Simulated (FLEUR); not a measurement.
# 1 ML Co on Ir(111), 3 substrate layers: anisotropy by force theorems

Wanted: anisotropy for 1 ML Co on Ir(111), 3 substrate layers, with the cost of each step.

Method: PBE; all-electron FLAPW film, Dirac cores, scalar-relativistic bands, in FLEUR MaX-R8.1.

## Step 1: The structure

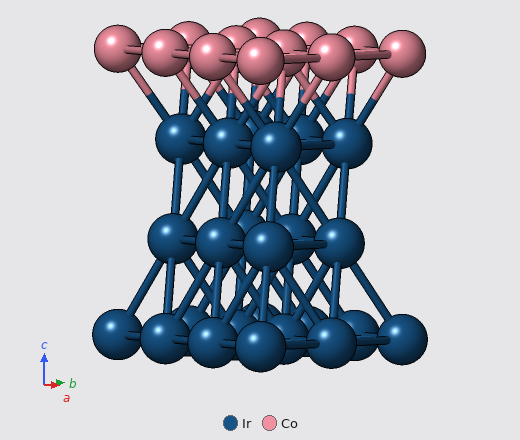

The cell as given, from the side, with the c axis up (iridium blue, cobalt pink). 3×2×1 cells are drawn. Some periodic images of atoms are drawn too.

The cell holds 4 atoms: 3 Ir and 1 Co. Cell: a = 2.715 Å, b = 2.715 Å, c = 20.516 Å, α = 90.0°, β = 90.0°, γ = 120.0°. Pseudomorphic film, hard-sphere layer spacings, unrelaxed. Vacuum lies along c.

## Step 2: The magnetic state

The force theorems are single passes in this state's potential, so it has to be converged first.

No symmetry is used, so that later steps may turn the spins freely; k and −k are joined. FLEUR takes the sheet as a true film: the images along c are dropped, heights are typed in bohr, and the vacuum on both sides is semi-infinite. inpgen writes inp.xml from crystal.txt; cutoffs, mixing, functional, smearing and local orbitals are then set in the file. The k list scf (kpts.xml, not shown) is a Γ-centred 10×10×1 mesh; where the ranks do not divide the number of points, some are split in two of half the weight.

Contents of inp.xml:

```
<?xml version="1.0" encoding="UTF-8" standalone="no"?>
<fleurInput fleurInputVersion="0.39">
   <comment>
      CoIr3
   </comment>
   <calculationSetup>
      <cutoffs Kmax="3.6" Gmax="10.8" GmaxXC="10.8" numbands="0"/>
      <scfLoop itmax="150" minDistance="0.00002" maxIterBroyd="15" imix="Anderson" alpha="0.03" precondParam="0.0" spinf="2.0" sdNocoIR="T"/>
      <coreElectrons ctail="F" frcor="F" kcrel="0" coretail_lmax="0"/>
      <xcFunctional name="pbe" relativisticCorrections="F"/>
      <magnetism jspins="2" l_noco="F" l_ss="F">
         <qss>0.0 0.0 0.0</qss>
         <mtNocoParams l_mperp="F" l_mtNocoPot="F" l_relaxSQA="F" mag_mixing_scheme="0" mix_RelaxWeightOffD="1.0" l_constrained="F" mix_constr="1.0"/>
         <sourceFreeMag l_sourceFree="F" l_scaleMag="F" mag_scale="1.0"/>
      </magnetism>
      <soc l_soc="F" theta="0.0" phi="0.0" spav="F"/>
      <expertModes spex="0" secvar="F"/>
      <geometryOptimization l_f="F" forcealpha="1.0" forcemix="BFGS" epsdisp="0.00001" epsforce="0.00001"/>
      <ldaU l_linMix="F" mixParam="0.05" spinf="1.0"/>
   </calculationSetup>
   <cell>
      <bzIntegration valenceElectrons="62.0" mode="hist" fermiSmearingEnergy="0.00183747">
         <kPointListSelection listName="scf"/>
         <xi:include xmlns:xi="http://www.w3.org/2001/XInclude" href="kpts.xml"> </xi:include>
      </bzIntegration>
      <xi:include xmlns:xi="http://www.w3.org/2001/XInclude" href="sym.xml"> </xi:include>
      <filmLattice scale="1.0" dVac="17.79" dTilda="20.29">
         <bravaisMatrixFilm>
            <row-1>    5.1298510166768621    -0.0000001111158961</row-1>
            <row-2>   -2.5649254121041283     4.4425813536382073</row-2>
         </bravaisMatrixFilm>
         <vacuumEnergyParameters vacuum="1" spinUp="-.25" spinDown="-.25"/>
         <vacuumEnergyParameters vacuum="2" spinUp="-.25" spinDown="-.25"/>
      </filmLattice>
   </cell>
   <atomSpecies>
      <species name="Iridium (Ir)" element="Ir" atomicNumber="77">
         <mtSphere radius="2.34" gridPoints="773" logIncrement="0.017"/>
         <atomicCutoffs lmax="8" lnonsphr="6"/>
         <electronConfig flipSpins="F">
            <coreConfig>(1s1/2) (2s1/2) (2p1/2) (2p3/2) (3s1/2) (3p1/2) (3p3/2) (4s1/2) (3d3/2) (3d5/2) (4p1/2) (4p3/2) (5s1/2) (4d3/2) (4d5/2) (4f5/2) (4f7/2)</coreConfig>
            <valenceConfig>(5p1/2) (5p3/2) (6s1/2) (5d3/2) (5d5/2)</valenceConfig>
            <stateOccupation state="(5d3/2)" spinUp="1.400000" spinDown="1.400000"/>
            <stateOccupation state="(5d5/2)" spinUp="2.100000" spinDown="2.100000"/>
         </electronConfig>
         <energyParameters s="6" p="6" d="5" f="5"/>
         <lo type="SCLO" l="1" n="5" eDeriv="0"/>
      </species>
      <species name="Cobalt (Co2.000" element="Co" atomicNumber="27">
         <mtSphere radius="2.34" gridPoints="773" logIncrement="0.016"/>
         <atomicCutoffs lmax="8" lnonsphr="6"/>
         <electronConfig flipSpins="F">
            <coreConfig>(1s1/2) (2s1/2) (2p1/2) (2p3/2)</coreConfig>
            <valenceConfig>(3s1/2) (3p1/2) (3p3/2) (4s1/2) (3d3/2) (3d5/2)</valenceConfig>
            <stateOccupation state="(3d3/2)" spinUp="1.5" spinDown="1.3"/>
            <stateOccupation state="(3d5/2)" spinUp="3.0" spinDown="1.2"/>
         </electronConfig>
         <energyParameters s="4" p="4" d="3" f="4"/>
         <lo type="SCLO" l="0" n="3" eDeriv="0"/>
         <lo type="SCLO" l="1" n="3" eDeriv="0"/>
      </species>
   </atomSpecies>
   <atomGroups>
      <atomGroup species="Iridium (Ir)">
         <filmPos label="                   1">.0000000000 .0000000000 -6.1571821590</filmPos>
         <force calculate="T" relaxXYZ="TTT"/>
         <nocoParams  alpha="0.0" beta="0.0"/>
      </atomGroup>
      <atomGroup species="Iridium (Ir)">
         <filmPos label="                   2">-1.000/3.000 1.000/3.000 -1.9687660807</filmPos>
         <force calculate="T" relaxXYZ="TTT"/>
         <nocoParams  alpha="0.0" beta="0.0"/>
      </atomGroup>
      <atomGroup species="Iridium (Ir)">
         <filmPos label="                   3">1.000/3.000 -1.000/3.000 2.2196112272</filmPos>
         <force calculate="T" relaxXYZ="TTT"/>
         <nocoParams  alpha="0.0" beta="0.0"/>
      </atomGroup>
      <atomGroup species="Cobalt (Co2.000">
         <filmPos label="                   4">.0000000000 .0000000000 6.1571821590</filmPos>
         <force calculate="T" relaxXYZ="TTT"/>
         <nocoParams  alpha="0.0" beta="0.0"/>
      </atomGroup>
   </atomGroups>
   <output dos="F" band="F" slice="F">
      <bandDOS minEnergy="-.5*Htr" maxEnergy="0.5*Htr" sigma="0.015" storeEVData="T"/>
      <plotting iplot="0" polar="F">
         <plot TwoD="T" vec1="  1.0  0.0  0.0" vec2="  0.0  1.0  0.0" vec3="  0.0  0.0  1.0" zero="  0.0  0.0 -0.5" file="plot"/>
      </plotting>
      <moessbauerParams electricFieldGradient="F" isomerShift="F" coreHyperfine="F" valenceHyperfine="F"/>
   </output>
</fleurInput>
```

Contents of crystal.txt:

```
CoIr3
&input film=T cartesian=F /
2.71460025339  -0.00000005880  0.00000000000
-1.35730007577  2.35091280996  0.00000000000
0.00000000000  0.00000000000  1.00000000000
1.8897261246
1.0 1.0 1.0

4
77 0.00000000000  0.00000000000  -6.15718215901
77 0.66666666667  0.33333333333  -1.96876608065
77 0.33333333333  0.66666666667  2.21961122720
27 0.00000000000  0.00000000000  6.15718215901 : 2.000

&kpt div1=10 div2=10 div3=1 gamma=T /
```

Launch:

```bash
$ OMP_NUM_THREADS=1 inpgen -f crystal.txt -nosym -noco > inpgen.log  # inp.xml is then edited as shown
$ OMP_NUM_THREADS=1 mpirun -n 4 fleur_MPI > fleur.log
```

Output:

```text
Welcome to FLEUR        (www.flapw.de)
      MaX-Release 8.1          (www.max-centre.eu)

 ========== k-point set info ==========
 Selected k-point list: scf
 k-point list type: mesh
 0 x 0 x 0
 Number of k points: 52

 ------------Calculation Setup---------------------------
 Number of MPI-tasks      :            4
 Number of PE/node        :            4
 Number of OMP-threads    :            1
 k-points in parallel     :            4
 pe's per k-point         :            1
 No of k-point loops      :           13
 Eigenvalue solver        :       lapack
 Number of basis functions:          401
 Approximate size of matrices (H+S) per k-point:         0.005 GB
 --------------------------------------------------------
 Iteration:     1   Distance:      18.29361692 me/bohr^3
 Iteration:     2   Distance:      42.23492945 me/bohr^3
 Iteration:     3   Distance:      13.58963815 me/bohr^3
 Iteration:     4   Distance:      22.23911875 me/bohr^3
 Iteration:     5   Distance:      21.48092621 me/bohr^3
 Iteration:     6   Distance:      13.50209959 me/bohr^3
 Iteration:     7   Distance:       9.46244708 me/bohr^3
 Iteration:     8   Distance:      13.10306657 me/bohr^3
 Iteration:     9   Distance:       5.98966284 me/bohr^3
 Iteration:    10   Distance:       4.18718665 me/bohr^3
[... 36 iterations left out ...]
 Iteration:    47   Distance:       0.00104508 me/bohr^3
 Iteration:    48   Distance:       0.00055637 me/bohr^3
 Iteration:    49   Distance:       0.00066386 me/bohr^3
 Iteration:    50   Distance:       0.00017190 me/bohr^3
 Iteration:    51   Distance:       0.00021549 me/bohr^3
 Iteration:    52   Distance:       0.00030124 me/bohr^3
 Iteration:    53   Distance:       0.00006215 me/bohr^3
 Iteration:    54   Distance:       0.00003123 me/bohr^3
 Iteration:    55   Distance:       0.00002597 me/bohr^3
 Iteration:    56   Distance:       0.00001044 me/bohr^3

 ********************************************************************
 Run finished successfully
 Stop message:
   all done
 ********************************************************************

--- out.xml (last complete iteration) ---
<iteration numberForCurrentRun="   56" overallNumber="   56">
         [... left out ...]
         <bandgap value="0.0000001210" units="eV"/>
         <sumValenceSingleParticleEnergies value="-67.7982702755" units="Htr"/>
         <FermiEnergy value="-0.1750600169" units="Htr"/>
         <valenceDensity>
            <mtCharges spin="1">
               <mtCharge atomType="1" total="6.3410611" s="0.2022332" p="3.1078073" d="3.0067387" f="0.0193656"/>
               <mtCharge atomType="2" total="6.3871727" s="0.1993724" p="3.1427581" d="3.0084898" f="0.0297868"/>
               <mtCharge atomType="3" total="6.5129740" s="0.2037965" p="3.1373859" d="3.1403502" f="0.0254159"/>
               <mtCharge atomType="4" total="8.8714501" s="1.1979415" p="3.1424577" d="4.5179682" f="0.0098755"/>
            </mtCharges>
            <mtCharges spin="2">
               <mtCharge atomType="1" total="6.4350188" s="0.2040704" p="3.1076179" d="3.0987188" f="0.0196435"/>
               <mtCharge atomType="2" total="6.4818341" s="0.2012278" p="3.1431782" d="3.1014047" f="0.0292951"/>
               <mtCharge atomType="3" total="6.3509800" s="0.2060589" p="3.1440122" d="2.9690752" f="0.0258753"/>
               <mtCharge atomType="4" total="7.0051147" s="1.1954320" p="3.1590020" d="2.6375833" f="0.0099389"/>
            </mtCharges>
            <spinDependentCharge spin="1" total="31.8829902" interstitial="3.6490375" mtSpheres="28.1126578" vacuum1="0.0478906" vacuum2="0.0734043"/>
            <spinDependentCharge spin="2" total="30.1170102" interstitial="3.7190244" mtSpheres="26.2729477" vacuum1="0.0469719" vacuum2="0.0780660"/>
            <totalCharge value="62.0000003343"/>
         </valenceDensity>
         [... left out ...]
         <allElectronCharges>
            <spinDependentCharge spin="1" total="129.8829902" interstitial="3.6548964" mtSpheres="126.1067989" vacuum1="0.0478906" vacuum2="0.0734043"/>
            <spinDependentCharge spin="2" total="128.1170102" interstitial="3.7248870" mtSpheres="124.2670852" vacuum1="0.0469719" vacuum2="0.0780660"/>
            <totalCharge value="258.0000003769"/>
         </allElectronCharges>
         <magneticMomentsInMTSpheres units="muBohr">
            <globalMagMoment atomType="1" vec="0.00000   0.00000  -0.09396"/>
            <localMagMoment atomType="1" vec="0.00000   0.00000  -0.09396"/>
            <globalMagMoment atomType="2" vec="0.00000   0.00000  -0.09466"/>
            <localMagMoment atomType="2" vec="0.00000   0.00000  -0.09466"/>
            <globalMagMoment atomType="3" vec="0.00000   0.00000   0.16199"/>
            <localMagMoment atomType="3" vec="0.00000   0.00000   0.16199"/>
            <globalMagMoment atomType="4" vec="0.00000   0.00000   1.86634"/>
            <localMagMoment atomType="4" vec="0.00000   0.00000   1.86634"/>
         </magneticMomentsInMTSpheres>
         <moessbauerParams unitsHFF="kG" unitsIS="e/bohr^3" unitsEFG="Htr/bohr^2">
         </moessbauerParams>
         <totalEnergy value="   -54967.8280514253" units="Htr">
            <sumOfEigenvalues value="   -33831.3732640694">
               <coreElectrons value="-33763.5749937939"/>
               <valenceElectrons value="-67.7982702755"/>
            </sumOfEigenvalues>
            <densityCoulombPotentialIntegral value="-94862.7029258050"/>
            <densityEffectivePotentialIntegral value="-96310.9949752158"/>
            <chargeDenXCDenIntegral value="-1107.1961536176"/>
            <FockExchangeEnergyValence value="0.0000000000"/>
            <FockExchangeEnergyCore value="0.0000000000"/>
            <atomTypeDependentContributions atomType="1">
               <electronNucleiInteractionDifferentMTs value="22386.2987317797"/>
               <MadelungTerm value="-26.6794173115"/>
            </atomTypeDependentContributions>
            <atomTypeDependentContributions atomType="2">
               <electronNucleiInteractionDifferentMTs value="22388.0623383647"/>
               <MadelungTerm value="-24.0745778458"/>
            </atomTypeDependentContributions>
            <atomTypeDependentContributions atomType="3">
               <electronNucleiInteractionDifferentMTs value="22387.9545133220"/>
               <MadelungTerm value="-24.4982788275"/>
            </atomTypeDependentContributions>
            <atomTypeDependentContributions atomType="4">
               <electronNucleiInteractionDifferentMTs value="1667.1169057808"/>
               <MadelungTerm value="-4.2173828197"/>
            </atomTypeDependentContributions>
            <tkbTimesEntropy value="0.0016784804"/>
            <freeEnergy value="-54967.8297299057"/>
            <extrapolationTo0K value="-54967.8288906655"/>
         </totalEnergy>
         <densityConvergence units="me/bohr^3">
            <chargeDensity spin="1" distance="0.0000048996"/>
            <chargeDensity spin="2" distance="0.0000091565"/>
            <overallChargeDensity distance="0.0000103330"/>
            <spinDensity distance="0.0000104367"/>
         </densityConvergence>
      </iteration>
```

It took 4 min on 4 MPI ranks of Arm Neoverse V2, shared host; peak memory 0.86 GiB.

Spin moment in the muffin-tin sphere by atom:

```tsv
atom	spin moment in the muffin-tin sphere (μB)
Ir1	-0.09
Ir2	-0.09
Ir3	0.16
Co4	1.87
```

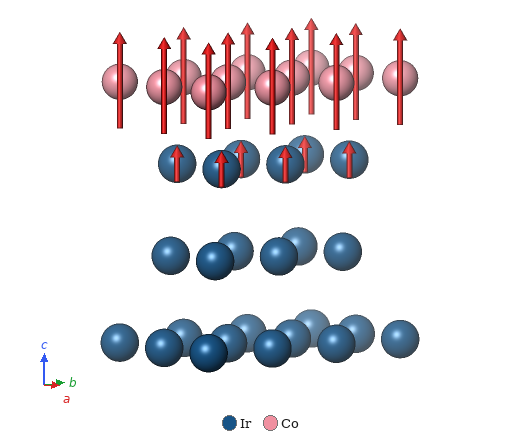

Spin moment in the muffin-tin sphere as arrows, the longest 1.87 μB. Up and down stand for the sign. Arrows give size and sign along the axis of quantisation, drawn up and down the page. Each arrow also spans its atom, so small moments look longer than they are. 2×3×1 cells are drawn. Some periodic images of atoms are drawn too.

Read from the output:

* free energy: -1495750.8459 eV
* program's band gap on this mesh (in a metal only a level spacing): 1.21e-7 eV
* magnetization: 1.766 μB
* final state: ferromagnetic, with opposed induced moments

After 56 cycles the largest moment stands at 1.87 μB.

## Step 3: Anisotropy by the force theorem, rung 1

Anisotropy is a small difference, so it is taken from sums over occupied states at a frozen potential, where most errors cancel.

One pass with spin–orbit coupling for each direction, from the saved density. The k list mae (kpts.xml, not shown) is a Γ-centred 17×17×1 mesh.

Edit inp.xml of step 2 so:

```diff
@@ -6,4 +6,4 @@
    <calculationSetup>
-      <cutoffs Kmax="3.6" Gmax="10.8" GmaxXC="10.8" numbands="0"/>
-      <scfLoop itmax="150" minDistance="0.00002" maxIterBroyd="15" imix="Anderson" alpha="0.03" precondParam="0.0" spinf="2.0" sdNocoIR="T"/>
+      <cutoffs Kmax="3.6" Gmax="10.8" GmaxXC="10.8" numbands="126"/>
+      <scfLoop itmax="1" minDistance="0.00002" maxIterBroyd="15" imix="Anderson" alpha="0.03" precondParam="0.0" spinf="2.0" sdNocoIR="T"/>
       <coreElectrons ctail="F" frcor="F" kcrel="0" coretail_lmax="0"/>
@@ -15,3 +15,3 @@
       </magnetism>
-      <soc l_soc="F" theta="0.0" phi="0.0" spav="F"/>
+      <soc l_soc="T" theta="0.0" phi="0.0" spav="F"/>
       <expertModes spex="0" secvar="F"/>
@@ -22,3 +22,3 @@
       <bzIntegration valenceElectrons="62.0" mode="hist" fermiSmearingEnergy="0.00183747">
-         <kPointListSelection listName="scf"/>
+         <kPointListSelection listName="mae"/>
          <xi:include xmlns:xi="http://www.w3.org/2001/XInclude" href="kpts.xml"> </xi:include>
@@ -91,2 +91,5 @@
    </output>
+   <forceTheorem>
+      <MAE theta="0.0 1.5707963 1.5707963" phi="0.0 0.0 1.5707963"/>
+   </forceTheorem>
 </fleurInput>
```

Launch:

```bash
$ OMP_NUM_THREADS=1 mpirun -n 4 fleur_MPI -warn_only > fleur.log
```

Output:

```text
[banner, memory and clock lines left out]
Welcome to FLEUR        (www.flapw.de)
      MaX-Release 8.1          (www.max-centre.eu)

 ========== k-point set info ==========
 Selected k-point list: mae
 k-point list type: mesh
 0 x 0 x 0
 Number of k points: 292

 [... set-up left out ...]
 ********************************************************************
 Run finished successfully
 Stop message:
   Forcetheorem MAE
 ********************************************************************

--- out.xml (force theorem) ---
<Forcetheorem_MAE Angles="3" units="Htr">
            <Angle theta="0.0000000" phi="0.0000000" ev-sum="-67.919123941"/>
            <Angle theta="1.5707963" phi="0.0000000" ev-sum="-67.919110639"/>
            <Angle theta="1.5707963" phi="1.5707963" ev-sum="-67.919110418"/>
         </Forcetheorem_MAE>
```

The job ended after 91 s (4 MPI ranks; peak memory 1.4 GiB; 6 min of CPU time).

Anisotropy energies, by row:

```tsv
axis	x	y	z	band energy less the first axis' (meV a cell)
z	0	0	1	0
x	1	0	0	0.362
y	0	1	0	0.368
```

Shape anisotropy is not in these numbers.

## Step 4: Energy against the direction of the moments, rung 2

A second rung shows how far the first can be trusted.

The k list mae (kpts.xml, not shown) is a Γ-centred 27×27×1 mesh.

inp.xml is that of step 3.

Output:

```text
[banner, memory and clock lines left out]
Welcome to FLEUR        (www.flapw.de)
      MaX-Release 8.1          (www.max-centre.eu)

 ========== k-point set info ==========
 Selected k-point list: mae
 k-point list type: mesh
 0 x 0 x 0
 Number of k points: 732

 [... set-up left out ...]
 ********************************************************************
 Run finished successfully
 Stop message:
   Forcetheorem MAE
 ********************************************************************

--- out.xml (force theorem) ---
<Forcetheorem_MAE Angles="3" units="Htr">
            <Angle theta="0.0000000" phi="0.0000000" ev-sum="-67.919224669"/>
            <Angle theta="1.5707963" phi="0.0000000" ev-sum="-67.919176096"/>
            <Angle theta="1.5707963" phi="1.5707963" ev-sum="-67.919176085"/>
         </Forcetheorem_MAE>
```

Wall time 3.8 min (4 MPI ranks); peak memory 2.7 GiB; 15 min of CPU time.

Anisotropy energies, by row:

```tsv
axis	x	y	z	band energy less the first axis' (meV a cell)
z	0	0	1	0
x	1	0	0	1.322
y	0	1	0	1.322
```

(Part 1 of 2 ends here.)

[Logs and program files are shortened in this print: banners, set-up blocks, solver, clock and traceback lines can be left out without a mark of their own.]

[Logs are printed without paths, hosts, clocks, repeated set-up lines and the standing remarks that a program may print on its own settings, such as how far it seeks lower states.]

[Hosts, paths, dates, database ids (printed as entryN), source tags and the programs' standing remarks are cut or masked in the printed files.]

[Where a cell is said to come from a database of computed structures, the database is the Materials Project.]
